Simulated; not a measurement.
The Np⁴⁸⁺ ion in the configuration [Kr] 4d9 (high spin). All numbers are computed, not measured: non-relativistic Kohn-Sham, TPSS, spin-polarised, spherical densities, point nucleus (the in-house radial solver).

```
Z 93
configuration [Kr] 4d9 5s0 5p0
relativity non-relativistic
functional tpss,tpss
spin polarised
nucleus point
```

Wanted: the radial spin density.

The curve integrates to 1 unpaired electron, held by 4d (+1). Its largest value, 4.23 electrons/bohr, lies near r = 0.30 bohr. Regions of the opposite sign are negligible. At the nucleus the spin density is −1.68 bohr⁻³.

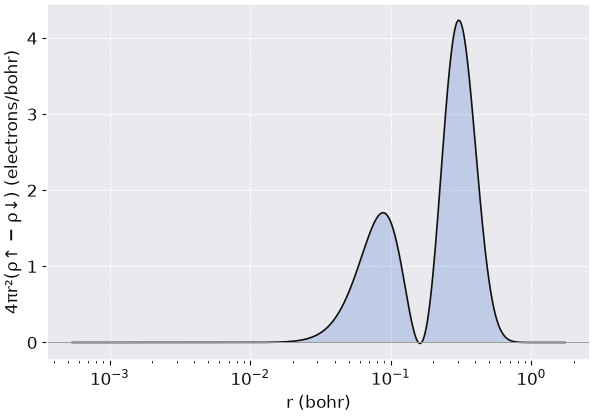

The run behind this took 0.15 s on one thread (processor not recorded).
